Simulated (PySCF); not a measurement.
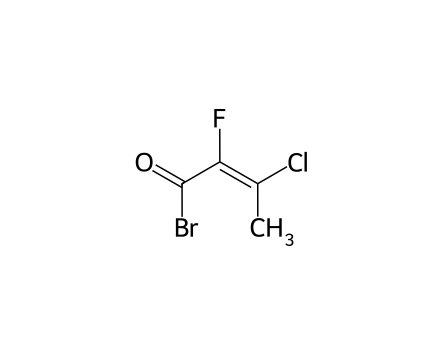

Transcribe the drawing into SMILES.

Answer. C/C(Cl)=C(/F)C(=O)Br

Give the formula, hydrogens included.

Answer. C4H3BrClFO.

An optimisation with GFN2-xTB gave a structure of which point group?

Answer. Cs. Other conformers may differ.

More results for the same structure follow; atom numbers are the same in all pictures, views and colours differ. The geometry was computed by an optimisation with GFN2-xTB. No frequency run is at hand to confirm it as a minimum.

## Shape

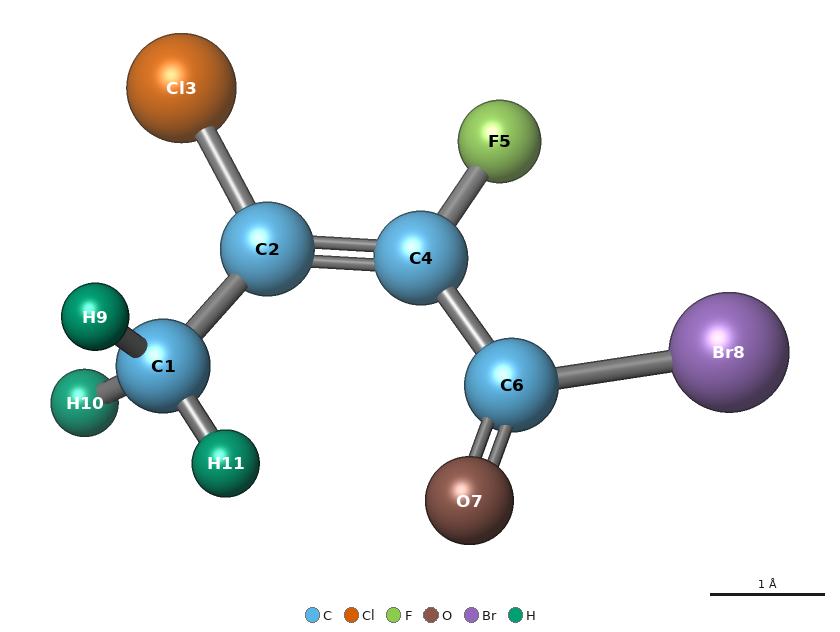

No frequency run is at hand to confirm it as a minimum.

What are the angles C2–C1–H9, C2–C1–H11, C1–C2–Cl3, C1–C2–C4, Cl3–C2–C4, C2–C4–F5, C2–C4–C6, F5–C4–C6, C4–C6–O7, C4–C6–Br8, O7–C6–Br8?

| angle | degrees |
| --- | --- |
| C2–C1–H9 | 109.6 |
| C2–C1–H11 | 111.3 |
| C1–C2–Cl3 | 115.6 |
| C1–C2–C4 | 126.2 |
| Cl3–C2–C4 | 118.2 |
| C2–C4–F5 | 119.0 |
| C2–C4–C6 | 125.4 |
| F5–C4–C6 | 115.6 |
| C4–C6–O7 | 128.5 |
| C4–C6–Br8 | 112.3 |
| O7–C6–Br8 | 119.2 |

## Dipole moment

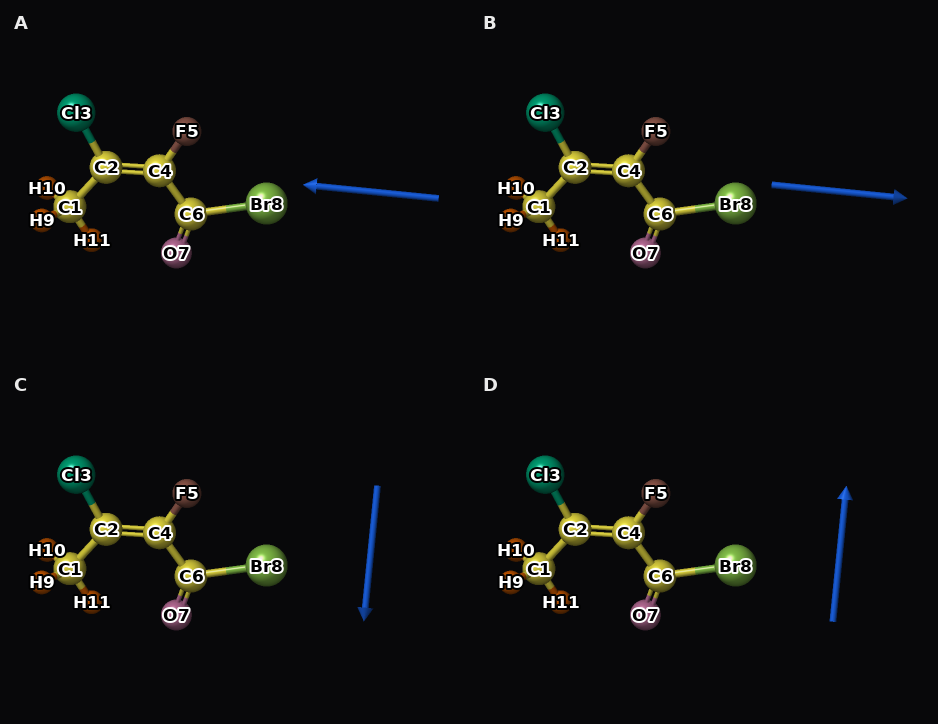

The same molecule four times, each with an arrow. No frequency run is at hand to confirm it as a minimum. Properties computed with B3LYP/pcJ-1 (pcSseg-1 on Br), gas phase (PySCF 2.14.0).

Which arrow points along the dipole moment, from the negative to the positive end?

Answer. A. The dipole moment is 2.59 D; it points from the side of Br8 to the side of H9, H10 (the outermost atoms at the two ends).

## Spin–spin coupling

No frequency run is at hand to confirm it as a minimum. Properties computed with B3LYP/pcJ-1 (pcSseg-1 on Br) indirect spin-spin coupling, non-relativistic, gas phase (PySCF 2.14.0). Isotopes: 13C, 19F, 1H, 17O.

Give the spin–spin coupling constants of these pairs, with the number of bonds between them: C4/F5, C2/F5, F5/C6, C1/F5, F5/O7.

```tsv
pair	bonds apart	J (Hz)
C4, F5	1	−313.9
C2, F5	2	26.0
F5, C6	2	46.6
C1, F5	3	−5.8
F5, O7	3	11.7
```

Density functionals are unreliable for couplings to fluorine, so those rows may be far off.

## Quadrupole coupling

No frequency run is at hand to confirm it as a minimum. Electric field gradients from the ground-state density, B3LYP/pcJ-1 (pcSseg-1 on Br) (PySCF 2.14.0), non-relativistic apart from any core potentials.

Give the largest field-gradient component, the quadrupole coupling constant and the asymmetry for 35Cl at Cl3 (Q = −81.7 mb), 17O at O7 (Q = −25.6 mb), 79Br at Br8 (Q = 313 mb).

```
atom  V_zz (a.u.)  e²qQ/h (MHz)     η
 Cl3        3.910         −75.1  0.24
  O7       −1.447          8.70  0.29
 Br8        7.030         517.0  0.30
```

The geometry is semi-empirical. Around Br such bond lengths and angles can be off by a tenth of an ångström or more and by several degrees, and values that hang on the shape move with them.

Run time: the PySCF run behind this (11 atoms in its input) took 1.9 min of wall time on one thread of Arm Neoverse N1, with a peak memory of 1 GiB. The host was shared, so the time is rough.
